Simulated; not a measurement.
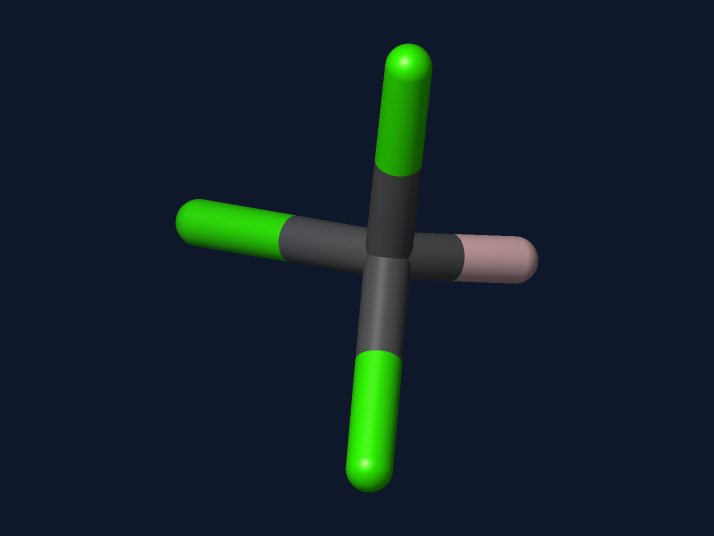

Rendered structure (stick style). Colours: chlorine green, carbon dark grey, hydrogen pink.

The geometry was computed by an optimisation with PBE0-D4/def2-TZVP. No frequency run is at hand to confirm it as a minimum.

What is the molecular formula?

CHCl3, 5 atoms: 1 carbon, 1 hydrogen and 3 chlorine.

Count the bonded pairs by element.

3 C–Cl, 1 C–H. Sticks follow a distance rule.

What is the point group of this geometry?

C3v.

Cost: the PBE0-D4/def2-TZVP relaxation behind this took 37 s of wall time on one NVIDIA H100 GPU, with 4 threads (processor not recorded). Shared GPU; development build.
